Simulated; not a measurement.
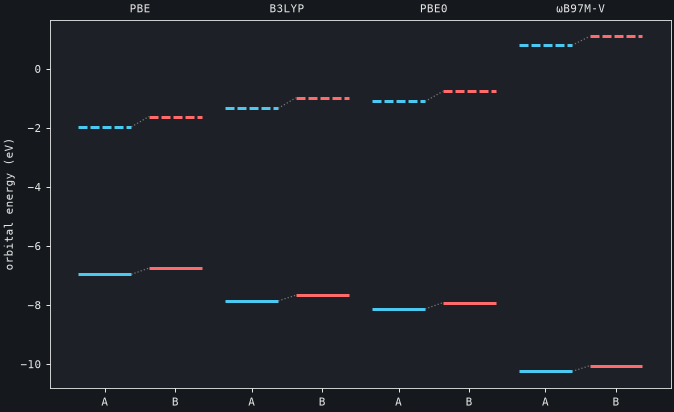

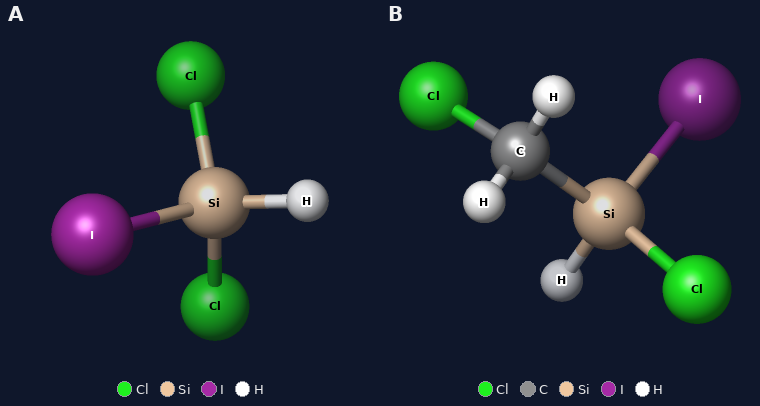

One change: A, SiHICl₂ (SMILES Cl[SiH](Cl)I), becomes B, CH₃Cl₂ISi (SMILES ClC[Si@H](Cl)I). Cl on Si is replaced by CH₂Cl (bound through C). HOMO (solid) and LUMO (dashed) computed in def2-TZVPP at PBE0-D4/def2-TZVP geometries, both minima by their frequencies, gas phase. Empty levels above zero depend strongly on the basis.

Question: What does the change do to HOMO and LUMO?

Answer: PBE: the HOMO rises by 0.21 eV, the LUMO rises by 0.35 eV, and the separation goes from 5.00 to 5.13 eV. B3LYP: the HOMO rises by 0.19 eV, the LUMO rises by 0.36 eV, and the separation goes from 6.52 to 6.68 eV. PBE0: the HOMO rises by 0.21 eV, the LUMO rises by 0.34 eV, and the separation goes from 7.02 to 7.16 eV. ωB97M-V: the HOMO rises by 0.19 eV, the LUMO rises by 0.30 eV, and the separation goes from 11.05 to 11.15 eV.

Question: Do the functionals agree on the effect?

Answer: They agree on the direction for both levels; the HOMO shift lies between 0.19 and 0.21 eV and the LUMO shift between 0.30 and 0.36 eV, while the separations themselves differ by up to 6.1 eV between functionals.

Note: core potentials past krypton; spin-orbit coupling is left out, and with I it can shift these values; one conformer of each flexible molecule.
